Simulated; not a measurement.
## Molecular dynamics, with input and output: C$_{3}$H$_{10}$OSi (part 1 of 4)

System: C$_{3}$H$_{10}$OSi.
Method: RKS BHLYP-D4/6-31G*.

It belongs to a series of runs on one base structure; here: dynamics from the highest image of the converged band. Figures and captions count atoms from 1; the log counts them from 0 in places.

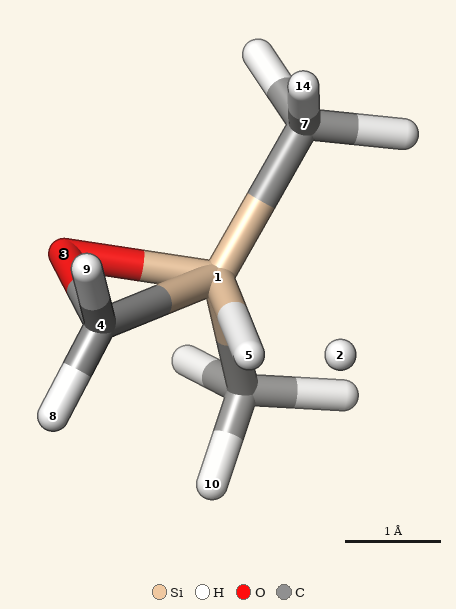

Fig. 1: The starting structure (stick view, seen at a tilt; atoms are numbered from 1 in the order of the input).

## Results in brief

- outcome: finished
- mean temperature over the second half: 1116 K
- trajectory: 200 steps, 100 fs
- ensemble: nve
- temperature in the input: 100.0 K
- time step: 0.5 fs
- potential energy (last step): −13194.1117 eV
- mean-field energy (last step): −13193.7976 eV
- largest force (length of the vector) (last step): 3.043 eV/Å
- hardware: 2 threads of AMD EPYC (Zen 3), 16 GiB of memory available, shared host
- wall time: 7.8 min (CPU time 15 min)
- peak memory: 0.24 GiB

## Notes

So short a trajectory is not equilibrated.

## The input
```yaml
crystal:
  periodic: [false, false, false]
  atoms:
    - { symbol: Si, position_ang: [-0.154664, 0.045294, 0.036121] }
    - { symbol: H, position_ang: [1.379808, -0.234635, -0.922743] }
    - { symbol: O, position_ang: [-0.51522, -0.144823, 1.638261] }
    - { symbol: C, position_ang: [0.883663, -0.584303, 1.586641] }
    - { symbol: H, position_ang: [1.416244, -0.451775, 0.091253] }
    - { symbol: C, position_ang: [-1.080528, -1.189855, -0.991361] }
    - { symbol: C, position_ang: [-0.156314, 1.843557, -0.417282] }
    - { symbol: H, position_ang: [0.988175, -1.629876, 1.855608] }
    - { symbol: H, position_ang: [1.527374, 0.051014, 2.185275] }
    - { symbol: H, position_ang: [-0.70312, -2.19138, -0.797924] }
    - { symbol: H, position_ang: [-0.985691, -0.989996, -2.054299] }
    - { symbol: H, position_ang: [-2.134086, -1.180784, -0.720556] }
    - { symbol: H, position_ang: [-1.070288, 2.314642, -0.06171] }
    - { symbol: H, position_ang: [0.678415, 2.349925, 0.062153] }
    - { symbol: H, position_ang: [-0.07387, 1.992994, -1.48964] }
basis:
  gaussian: { orbitals: "6-31G*" }
hamiltonian:
  xc: { name: BHLYP }
  dispersion: d4
md:
  timestep: 0.5
  n_steps: 200
  ensemble: nve
  temperature: 100.0
  initial_velocities: maxwell_boltzmann
  seed: 4332
```

Command:
```bash
dft run input.yaml --threads 2 --pin off --max-ram 3072MiB --backend cpu --events-out ev --progress --plain --runs-dir out
```

## What the program printed
```
Engine: dft, x86_64-unknown-linux-gnu
Functional definition: BHLYP
  parameter a = 0.5
  exchange = (1 - a)*b88_x + a*exact_x
  correlation = lyp_c
1149 factors; integrals over basis functions are off by at most 5.1e-4 eV
mean field evaluation 1: about -13185.5702 eV, gradient 5.6e1 eV
mean field evaluation 2: about -13185.9123 eV, gradient 5.6e1 eV
mean field evaluation 4: about -13192.0973 eV, gradient 2.0e0 eV
mean field evaluation 8: about -13192.1553 eV, gradient 1.5e-1 eV
mean field evaluation 16: about -13192.1553 eV, gradient 7.7e-5 eV
mean field -13192.15534768 eV, -484.8027670631 hartree, gradient 7.7e-5 eV, S^2 0.000000; 0 other end points of the search recorded, 0 dependent functions left out
the calculation of the forces begins
reference -13192.15549259 eV, -484.8027723886 hartree; 25, 25 occupied and 74, 74 virtual orbitals, 1149 factors
md step     0: t =     0.00 fs  T =   100.0 K  F+E_penalty+E_count = -13192.52924654 eV  E_kin = 0.168038 eV  conserved = -13192.36120854 eV  (26 SCF iters)
these checks for a lower state are left out or cut short: starts, cluster_reference, orbital_swaps, neighbouring_geometries, increment
1149 factors; integrals over basis functions are off by at most 5.1e-4 eV
mean field -13192.15184464 eV, -484.8026383289 hartree, gradient 1.3e-5 eV, S^2 0.000000; 0 other end points of the search recorded, 0 dependent functions left out
the calculation of the forces begins
reference -13192.15198956 eV, -484.8026436546 hartree; 25, 25 occupied and 74, 74 virtual orbitals, 1149 factors
md step     1: t =     0.50 fs  T =    98.0 K  F+E_penalty+E_count = -13192.52590931 eV  E_kin = 0.164743 eV  conserved = -13192.36116639 eV  (25 SCF iters)
[... from here on the SCF iterations and repeated set-up lines of each step are left out, up to the last step ...]
md step     2: t =     1.00 fs  T =    92.7 K  F+E_penalty+E_count = -13192.51674761 eV  E_kin = 0.155705 eV  conserved = -13192.36104240 eV  (25 SCF iters)
md step     3: t =     1.50 fs  T =    85.0 K  F+E_penalty+E_count = -13192.50371979 eV  E_kin = 0.142845 eV  conserved = -13192.36087445 eV  (25 SCF iters)
md step     4: t =     2.00 fs  T =    76.6 K  F+E_penalty+E_count = -13192.48946484 eV  E_kin = 0.128750 eV  conserved = -13192.36071532 eV  (25 SCF iters)
md step     5: t =     2.50 fs  T =    69.0 K  F+E_penalty+E_count = -13192.47647712 eV  E_kin = 0.115863 eV  conserved = -13192.36061395 eV  (25 SCF iters)
md step     6: t =     3.00 fs  T =    62.9 K  F+E_penalty+E_count = -13192.46635287 eV  E_kin = 0.105758 eV  conserved = -13192.36059471 eV  (25 SCF iters)
md step     7: t =     3.50 fs  T =    58.8 K  F+E_penalty+E_count = -13192.45940859 eV  E_kin = 0.098760 eV  conserved = -13192.36064907 eV  (25 SCF iters)
md step     8: t =     4.00 fs  T =    56.0 K  F+E_penalty+E_count = -13192.45480937 eV  E_kin = 0.094068 eV  conserved = -13192.36074110 eV  (26 SCF iters)
md step     9: t =     4.50 fs  T =    53.7 K  F+E_penalty+E_count = -13192.45112308 eV  E_kin = 0.090299 eV  conserved = -13192.36082444 eV  (26 SCF iters)
md step    10: t =     5.00 fs  T =    51.3 K  F+E_penalty+E_count = -13192.44704511 eV  E_kin = 0.086185 eV  conserved = -13192.36086014 eV  (26 SCF iters)
md step    11: t =     5.50 fs  T =    48.3 K  F+E_penalty+E_count = -13192.44201089 eV  E_kin = 0.081181 eV  conserved = -13192.36082945 eV  (26 SCF iters)
md step    12: t =     6.00 fs  T =    45.1 K  F+E_penalty+E_count = -13192.43649744 eV  E_kin = 0.075760 eV  conserved = -13192.36073753 eV  (26 SCF iters)
md step    13: t =     6.50 fs  T =    42.5 K  F+E_penalty+E_count = -13192.43194689 eV  E_kin = 0.071336 eV  conserved = -13192.36061052 eV  (26 SCF iters)
md step    14: t =     7.00 fs  T =    41.6 K  F+E_penalty+E_count = -13192.43035560 eV  E_kin = 0.069868 eV  conserved = -13192.36048754 eV  (26 SCF iters)
md step    15: t =     7.50 fs  T =    43.6 K  F+E_penalty+E_count = -13192.43365896 eV  E_kin = 0.073250 eV  conserved = -13192.36040846 eV  (26 SCF iters)
md step    16: t =     8.00 fs  T =    49.2 K  F+E_penalty+E_count = -13192.44310607 eV  E_kin = 0.082706 eV  conserved = -13192.36040031 eV  (26 SCF iters)
md step    17: t =     8.50 fs  T =    58.5 K  F+E_penalty+E_count = -13192.45884264 eV  E_kin = 0.098377 eV  conserved = -13192.36046573 eV  (26 SCF iters)
md step    18: t =     9.00 fs  T =    71.0 K  F+E_penalty+E_count = -13192.47987673 eV  E_kin = 0.119298 eV  conserved = -13192.36057919 eV  (26 SCF iters)
md step    19: t =     9.50 fs  T =    85.6 K  F+E_penalty+E_count = -13192.50448389 eV  E_kin = 0.143792 eV  conserved = -13192.36069155 eV  (26 SCF iters)
md step    20: t =    10.00 fs  T =   101.3 K  F+E_penalty+E_count = -13192.53096503 eV  E_kin = 0.170220 eV  conserved = -13192.36074498 eV  (28 SCF iters)
md step    21: t =    10.50 fs  T =   117.7 K  F+E_penalty+E_count = -13192.55851802 eV  E_kin = 0.197814 eV  conserved = -13192.36070376 eV  (31 SCF iters)
md step    22: t =    11.00 fs  T =   135.2 K  F+E_penalty+E_count = -13192.58778569 eV  E_kin = 0.227190 eV  conserved = -13192.36059616 eV  (31 SCF iters)
md step    23: t =    11.50 fs  T =   154.8 K  F+E_penalty+E_count = -13192.62057659 eV  E_kin = 0.260073 eV  conserved = -13192.36050311 eV  (30 SCF iters)
md step    24: t =    12.00 fs  T =   177.5 K  F+E_penalty+E_count = -13192.65883598 eV  E_kin = 0.298349 eV  conserved = -13192.36048733 eV  (30 SCF iters)
md step    25: t =    12.50 fs  T =   204.1 K  F+E_penalty+E_count = -13192.70362473 eV  E_kin = 0.343043 eV  conserved = -13192.36058149 eV  (30 SCF iters)
md step    26: t =    13.00 fs  T =   234.3 K  F+E_penalty+E_count = -13192.75456422 eV  E_kin = 0.393794 eV  conserved = -13192.36076998 eV  (30 SCF iters)
md step    27: t =    13.50 fs  T =   267.3 K  F+E_penalty+E_count = -13192.81017255 eV  E_kin = 0.449242 eV  conserved = -13192.36093008 eV  (30 SCF iters)
md step    28: t =    14.00 fs  T =   302.8 K  F+E_penalty+E_count = -13192.86969015 eV  E_kin = 0.508822 eV  conserved = -13192.36086861 eV  (30 SCF iters, 3 dispersion substeps)
md step    29: t =    14.50 fs  T =   342.2 K  F+E_penalty+E_count = -13192.93561223 eV  E_kin = 0.575073 eV  conserved = -13192.36053956 eV  (30 SCF iters, 3 dispersion substeps)
md step    30: t =    15.00 fs  T =   389.0 K  F+E_penalty+E_count = -13193.01385177 eV  E_kin = 0.653607 eV  conserved = -13192.36024521 eV  (30 SCF iters, 3 dispersion substeps)
md step    31: t =    15.50 fs  T =   445.5 K  F+E_penalty+E_count = -13193.10905835 eV  E_kin = 0.748634 eV  conserved = -13192.36042458 eV  (30 SCF iters, 3 dispersion substeps)
md step    32: t =    16.00 fs  T =   510.2 K  F+E_penalty+E_count = -13193.21847132 eV  E_kin = 0.857370 eV  conserved = -13192.36110152 eV  (30 SCF iters, 3 dispersion substeps)
md step    33: t =    16.50 fs  T =   577.3 K  F+E_penalty+E_count = -13193.33180728 eV  E_kin = 0.970018 eV  conserved = -13192.36178911 eV  (31 SCF iters, 3 dispersion substeps)
md step    34: t =    17.00 fs  T =   640.5 K  F+E_penalty+E_count = -13193.43835762 eV  E_kin = 1.076329 eV  conserved = -13192.36202881 eV  (31 SCF iters, 3 dispersion substeps)
md step    35: t =    17.50 fs  T =   697.5 K  F+E_penalty+E_count = -13193.53390539 eV  E_kin = 1.172125 eV  conserved = -13192.36178080 eV  (31 SCF iters, 3 dispersion substeps)
md step    36: t =    18.00 fs  T =   750.1 K  F+E_penalty+E_count = -13193.62169493 eV  E_kin = 1.260386 eV  conserved = -13192.36130910 eV  (31 SCF iters, 3 dispersion substeps)
md step    37: t =    18.50 fs  T =   802.0 K  F+E_penalty+E_count = -13193.70861206 eV  E_kin = 1.347696 eV  conserved = -13192.36091631 eV  (31 SCF iters, 3 dispersion substeps)
md step    38: t =    19.00 fs  T =   856.7 K  F+E_penalty+E_count = -13193.80044469 eV  E_kin = 1.439645 eV  conserved = -13192.36079982 eV  (30 SCF iters, 3 dispersion substeps)
md step    39: t =    19.50 fs  T =   915.1 K  F+E_penalty+E_count = -13193.89872251 eV  E_kin = 1.537687 eV  conserved = -13192.36103541 eV  (28 SCF iters, 3 dispersion substeps)
md step    40: t =    20.00 fs  T =   974.8 K  F+E_penalty+E_count = -13193.99959220 eV  E_kin = 1.637994 eV  conserved = -13192.36159867 eV  (30 SCF iters, 3 dispersion substeps)
md step    41: t =    20.50 fs  T =  1030.7 K  F+E_penalty+E_count = -13194.09428845 eV  E_kin = 1.731951 eV  conserved = -13192.36233776 eV  (30 SCF iters, 3 dispersion substeps)
md step    42: t =    21.00 fs  T =  1076.4 K  F+E_penalty+E_count = -13194.17163556 eV  E_kin = 1.808720 eV  conserved = -13192.36291570 eV  (30 SCF iters, 3 dispersion substeps)
md step    43: t =    21.50 fs  T =  1107.2 K  F+E_penalty+E_count = -13194.22342151 eV  E_kin = 1.860541 eV  conserved = -13192.36288055 eV  (30 SCF iters, 3 dispersion substeps)
md step    44: t =    22.00 fs  T =  1124.2 K  F+E_penalty+E_count = -13194.25109063 eV  E_kin = 1.889052 eV  conserved = -13192.36203842 eV  (30 SCF iters, 3 dispersion substeps)
md step    45: t =    22.50 fs  T =  1134.9 K  F+E_penalty+E_count = -13194.26792415 eV  E_kin = 1.906994 eV  conserved = -13192.36092981 eV  (30 SCF iters, 3 dispersion substeps)
md step    46: t =    23.00 fs  T =  1148.5 K  F+E_penalty+E_count = -13194.29048915 eV  E_kin = 1.929930 eV  conserved = -13192.36055914 eV  (26 SCF iters, 3 dispersion substeps)
md step    47: t =    23.50 fs  T =  1168.2 K  F+E_penalty+E_count = -13194.32419413 eV  E_kin = 1.962972 eV  conserved = -13192.36122228 eV  (26 SCF iters, 3 dispersion substeps)
md step    48: t =    24.00 fs  T =  1188.4 K  F+E_penalty+E_count = -13194.35912325 eV  E_kin = 1.996988 eV  conserved = -13192.36213537 eV  (31 SCF iters, 3 dispersion substeps)
md step    49: t =    24.50 fs  T =  1201.3 K  F+E_penalty+E_count = -13194.38110342 eV  E_kin = 2.018619 eV  conserved = -13192.36248432 eV  (31 SCF iters, 3 dispersion substeps)
md step    50: t =    25.00 fs  T =  1203.1 K  F+E_penalty+E_count = -13194.38390599 eV  E_kin = 2.021735 eV  conserved = -13192.36217121 eV  (30 SCF iters, 3 dispersion substeps)
md step    51: t =    25.50 fs  T =  1196.1 K  F+E_penalty+E_count = -13194.37147442 eV  E_kin = 2.009918 eV  conserved = -13192.36155648 eV  (30 SCF iters, 3 dispersion substeps)
md step    52: t =    26.00 fs  T =  1185.4 K  F+E_penalty+E_count = -13194.35286257 eV  E_kin = 1.991859 eV  conserved = -13192.36100360 eV  (25 SCF iters, 3 dispersion substeps)
md step    53: t =    26.50 fs  T =  1175.8 K  F+E_penalty+E_count = -13194.33651284 eV  E_kin = 1.975798 eV  conserved = -13192.36071439 eV  (25 SCF iters, 3 dispersion substeps)
md step    54: t =    27.00 fs  T =  1170.0 K  F+E_penalty+E_count = -13194.32688554 eV  E_kin = 1.966122 eV  conserved = -13192.36076327 eV  (25 SCF iters, 3 dispersion substeps)
md step    55: t =    27.50 fs  T =  1167.6 K  F+E_penalty+E_count = -13194.32321407 eV  E_kin = 1.962083 eV  conserved = -13192.36113095 eV  (25 SCF iters, 3 dispersion substeps)
md step    56: t =    28.00 fs  T =  1165.3 K  F+E_penalty+E_count = -13194.31986227 eV  E_kin = 1.958207 eV  conserved = -13192.36165539 eV  (25 SCF iters, 3 dispersion substeps)
md step    57: t =    28.50 fs  T =  1158.7 K  F+E_penalty+E_count = -13194.30906532 eV  E_kin = 1.947081 eV  conserved = -13192.36198463 eV  (29 SCF iters, 3 dispersion substeps)
md step    58: t =    29.00 fs  T =  1145.5 K  F+E_penalty+E_count = -13194.28652652 eV  E_kin = 1.924810 eV  conserved = -13192.36171612 eV  (30 SCF iters, 3 dispersion substeps)
md step    59: t =    29.50 fs  T =  1128.5 K  F+E_penalty+E_count = -13194.25718840 eV  E_kin = 1.896339 eV  conserved = -13192.36084920 eV  (28 SCF iters, 3 dispersion substeps)
md step    60: t =    30.00 fs  T =  1115.4 K  F+E_penalty+E_count = -13194.23444007 eV  E_kin = 1.874307 eV  conserved = -13192.36013262 eV  (25 SCF iters, 3 dispersion substeps)
md step    61: t =    30.50 fs  T =  1111.9 K  F+E_penalty+E_count = -13194.22883091 eV  E_kin = 1.868433 eV  conserved = -13192.36039837 eV  (25 SCF iters, 3 dispersion substeps)
md step    62: t =    31.00 fs  T =  1115.8 K  F+E_penalty+E_count = -13194.23635094 eV  E_kin = 1.874916 eV  conserved = -13192.36143476 eV  (25 SCF iters, 3 dispersion substeps)
md step    63: t =    31.50 fs  T =  1118.3 K  F+E_penalty+E_count = -13194.24145829 eV  E_kin = 1.879222 eV  conserved = -13192.36223639 eV  (31 SCF iters, 3 dispersion substeps)
md step    64: t =    32.00 fs  T =  1112.4 K  F+E_penalty+E_count = -13194.23150728 eV  E_kin = 1.869291 eV  conserved = -13192.36221650 eV  (30 SCF iters, 3 dispersion substeps)
md step    65: t =    32.50 fs  T =  1097.6 K  F+E_penalty+E_count = -13194.20594632 eV  E_kin = 1.844386 eV  conserved = -13192.36156057 eV  (30 SCF iters, 3 dispersion substeps)
md step    66: t =    33.00 fs  T =  1079.2 K  F+E_penalty+E_count = -13194.17425458 eV  E_kin = 1.813497 eV  conserved = -13192.36075784 eV  (25 SCF iters, 3 dispersion substeps)
md step    67: t =    33.50 fs  T =  1064.3 K  F+E_penalty+E_count = -13194.14865827 eV  E_kin = 1.788461 eV  conserved = -13192.36019764 eV  (25 SCF iters, 3 dispersion substeps)
md step    68: t =    34.00 fs  T =  1058.0 K  F+E_penalty+E_count = -13194.13787031 eV  E_kin = 1.777796 eV  conserved = -13192.36007465 eV  (25 SCF iters, 3 dispersion substeps)
md step    69: t =    34.50 fs  T =  1061.3 K  F+E_penalty+E_count = -13194.14382782 eV  E_kin = 1.783405 eV  conserved = -13192.36042266 eV  (25 SCF iters, 3 dispersion substeps)
md step    70: t =    35.00 fs  T =  1071.2 K  F+E_penalty+E_count = -13194.16111872 eV  E_kin = 1.799997 eV  conserved = -13192.36112156 eV  (25 SCF iters, 3 dispersion substeps)
md step    71: t =    35.50 fs  T =  1081.4 K  F+E_penalty+E_count = -13194.17902009 eV  E_kin = 1.817164 eV  conserved = -13192.36185617 eV  (31 SCF iters, 3 dispersion substeps)
md step    72: t =    36.00 fs  T =  1085.8 K  F+E_penalty+E_count = -13194.18667552 eV  E_kin = 1.824533 eV  conserved = -13192.36214262 eV  (31 SCF iters, 3 dispersion substeps)
md step    73: t =    36.50 fs  T =  1082.4 K  F+E_penalty+E_count = -13194.18052614 eV  E_kin = 1.818902 eV  conserved = -13192.36162373 eV  (31 SCF iters, 3 dispersion substeps)
md step    74: t =    37.00 fs  T =  1076.3 K  F+E_penalty+E_count = -13194.16911990 eV  E_kin = 1.808523 eV  conserved = -13192.36059730 eV  (25 SCF iters, 3 dispersion substeps)
md step    75: t =    37.50 fs  T =  1075.9 K  F+E_penalty+E_count = -13194.16798327 eV  E_kin = 1.807947 eV  conserved = -13192.36003624 eV  (25 SCF iters, 3 dispersion substeps)
md step    76: t =    38.00 fs  T =  1086.0 K  F+E_penalty+E_count = -13194.18541169 eV  E_kin = 1.824892 eV  conserved = -13192.36051940 eV  (25 SCF iters, 3 dispersion substeps)
md step    77: t =    38.50 fs  T =  1102.6 K  F+E_penalty+E_count = -13194.21432460 eV  E_kin = 1.852864 eV  conserved = -13192.36146028 eV  (25 SCF iters, 3 dispersion substeps)
md step    78: t =    39.00 fs  T =  1117.9 K  F+E_penalty+E_count = -13194.24044537 eV  E_kin = 1.878501 eV  conserved = -13192.36194477 eV  (31 SCF iters, 3 dispersion substeps)
md step    79: t =    39.50 fs  T =  1127.1 K  F+E_penalty+E_count = -13194.25566018 eV  E_kin = 1.893924 eV  conserved = -13192.36173660 eV  (31 SCF iters, 3 dispersion substeps)
md step    80: t =    40.00 fs  T =  1131.3 K  F+E_penalty+E_count = -13194.26226232 eV  E_kin = 1.901077 eV  conserved = -13192.36118580 eV  (28 SCF iters, 3 dispersion substeps)
md step    81: t =    40.50 fs  T =  1135.2 K  F+E_penalty+E_count = -13194.26824269 eV  E_kin = 1.907534 eV  conserved = -13192.36070884 eV  (25 SCF iters, 3 dispersion substeps)
md step    82: t =    41.00 fs  T =  1142.8 K  F+E_penalty+E_count = -13194.28086738 eV  E_kin = 1.920326 eV  conserved = -13192.36054179 eV  (25 SCF iters, 3 dispersion substeps)
md step    83: t =    41.50 fs  T =  1155.7 K  F+E_penalty+E_count = -13194.30272505 eV  E_kin = 1.941977 eV  conserved = -13192.36074780 eV  (25 SCF iters, 3 dispersion substeps)
md step    84: t =    42.00 fs  T =  1171.9 K  F+E_penalty+E_count = -13194.33056845 eV  E_kin = 1.969298 eV  conserved = -13192.36127038 eV  (25 SCF iters, 3 dispersion substeps)
md step    85: t =    42.50 fs  T =  1186.8 K  F+E_penalty+E_count = -13194.35626355 eV  E_kin = 1.994342 eV  conserved = -13192.36192141 eV  (31 SCF iters, 3 dispersion substeps)
md step    86: t =    43.00 fs  T =  1194.8 K  F+E_penalty+E_count = -13194.36998012 eV  E_kin = 2.007634 eV  conserved = -13192.36234576 eV  (31 SCF iters, 3 dispersion substeps)
md step    87: t =    43.50 fs  T =  1192.5 K  F+E_penalty+E_count = -13194.36589469 eV  E_kin = 2.003772 eV  conserved = -13192.36212279 eV  (31 SCF iters, 3 dispersion substeps)
md step    88: t =    44.00 fs  T =  1182.6 K  F+E_penalty+E_count = -13194.34832013 eV  E_kin = 1.987141 eV  conserved = -13192.36117901 eV  (31 SCF iters, 3 dispersion substeps)
md step    89: t =    44.50 fs  T =  1173.4 K  F+E_penalty+E_count = -13194.33202072 eV  E_kin = 1.971817 eV  conserved = -13192.36020418 eV  (25 SCF iters, 3 dispersion substeps)
md step    90: t =    45.00 fs  T =  1173.2 K  F+E_penalty+E_count = -13194.33155919 eV  E_kin = 1.971388 eV  conserved = -13192.36017093 eV  (25 SCF iters, 3 dispersion substeps)
md step    91: t =    45.50 fs  T =  1182.0 K  F+E_penalty+E_count = -13194.34741148 eV  E_kin = 1.986292 eV  conserved = -13192.36111972 eV  (25 SCF iters, 3 dispersion substeps)
md step    92: t =    46.00 fs  T =  1192.2 K  F+E_penalty+E_count = -13194.36542329 eV  E_kin = 2.003335 eV  conserved = -13192.36208869 eV  (31 SCF iters, 3 dispersion substeps)
md step    93: t =    46.50 fs  T =  1195.1 K  F+E_penalty+E_count = -13194.37050742 eV  E_kin = 2.008183 eV  conserved = -13192.36232490 eV  (31 SCF iters, 3 dispersion substeps)
md step    94: t =    47.00 fs  T =  1188.0 K  F+E_penalty+E_count = -13194.35815606 eV  E_kin = 1.996291 eV  conserved = -13192.36186542 eV  (31 SCF iters, 3 dispersion substeps)
md step    95: t =    47.50 fs  T =  1174.5 K  F+E_penalty+E_count = -13194.33469510 eV  E_kin = 1.973548 eV  conserved = -13192.36114697 eV  (31 SCF iters, 3 dispersion substeps)
md step    96: t =    48.00 fs  T =  1160.7 K  F+E_penalty+E_count = -13194.31095947 eV  E_kin = 1.950397 eV  conserved = -13192.36056290 eV  (25 SCF iters, 3 dispersion substeps)
md step    97: t =    48.50 fs  T =  1151.9 K  F+E_penalty+E_count = -13194.29603924 eV  E_kin = 1.935709 eV  conserved = -13192.36033031 eV  (25 SCF iters, 3 dispersion substeps)
md step    98: t =    49.00 fs  T =  1150.4 K  F+E_penalty+E_count = -13194.29359223 eV  E_kin = 1.933070 eV  conserved = -13192.36052250 eV  (25 SCF iters, 3 dispersion substeps)
```
